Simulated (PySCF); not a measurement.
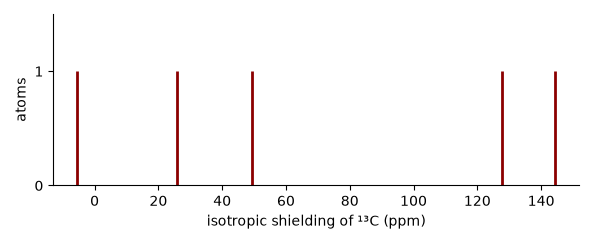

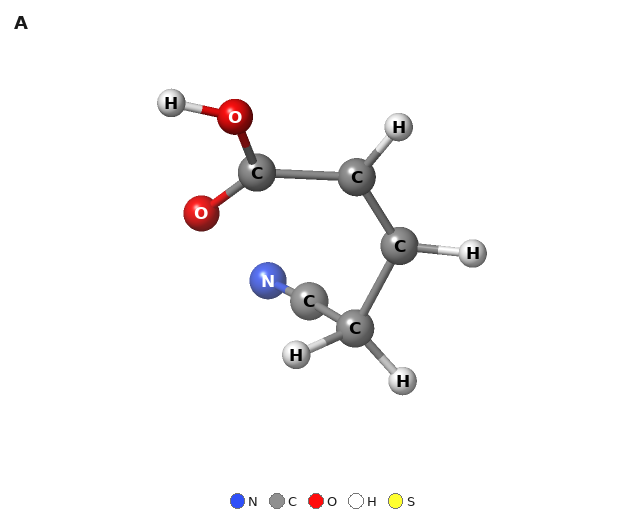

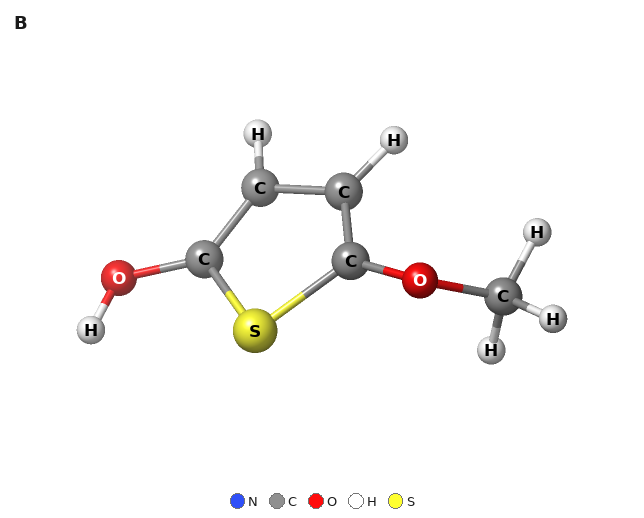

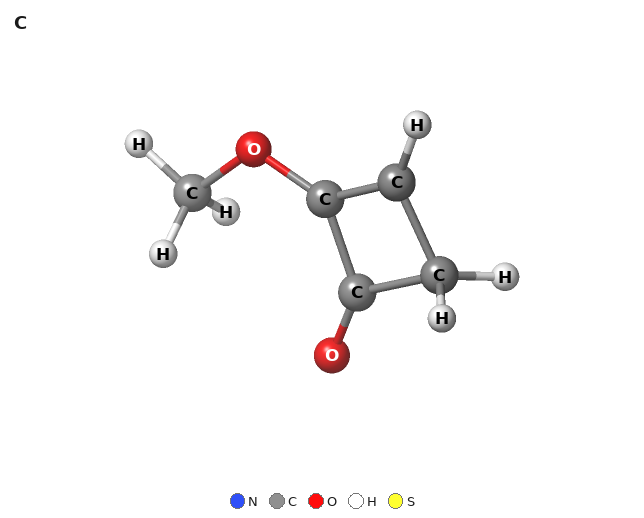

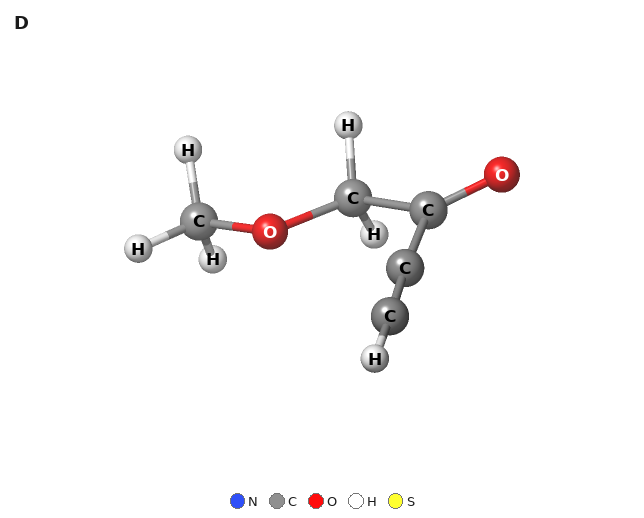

The sticks are computed shieldings of one of the molecules, for one fixed geometry (GFN2-xTB) with near-equal lines merged to their mean. Low shielding means a high chemical shift. Method: GIAO PBE0/pcSseg-1 NMR shielding, non-relativistic, gas phase (PySCF 2.14.0).

Question: Match the spectrum to a structure.

Answer: C, `COC1=CCC1=O`. Its 5 C atoms give lines at −5.5, 26.0, 49.2, 127.8, 144.4 ppm.

Run times: 4 timed runs behind this (PBE0/pcSseg-1 NMR shielding; inputs of 13 to 14 atoms) needed 13 to 18 s of wall time each, on one thread of various AMD EPYC and Intel Xeon processors. The hosts were shared with other jobs.
